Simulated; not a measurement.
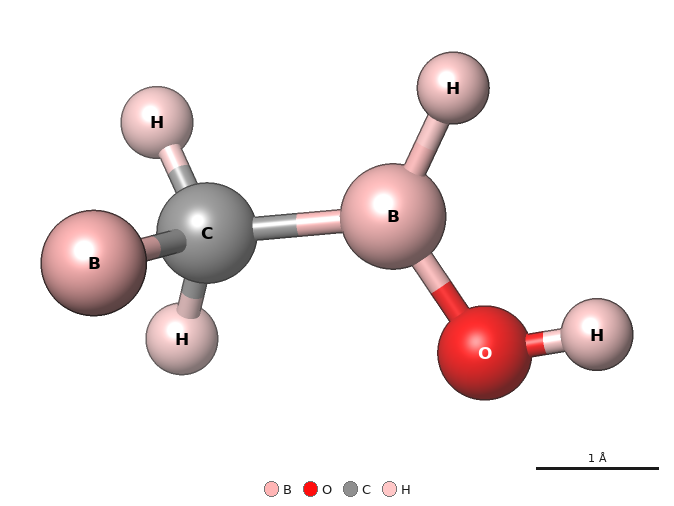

Atoms fade into the background with distance from the viewer. Computed geometry: PBE0-D4/def2-TZVP optimisation. No frequency run is at hand to confirm it as a minimum. Masses are those of the most abundant isotopes; constants are for the rigid equilibrium geometry.

Question: What kind of rotor is it, and what are its rotational constants in cm⁻¹?

Answer: An asymmetric top (C1): A = 0.813, B = 0.162, C = 0.154 cm⁻¹. Ray's parameter κ is −0.97, close to the prolate limit.

Timing: the PBE0-D4/def2-TZVP run behind this (8 atoms in its input) took 17 s (wall time) on 2 threads of Intel Xeon 6975P-C. The host was shared with other jobs. The program was a development build.
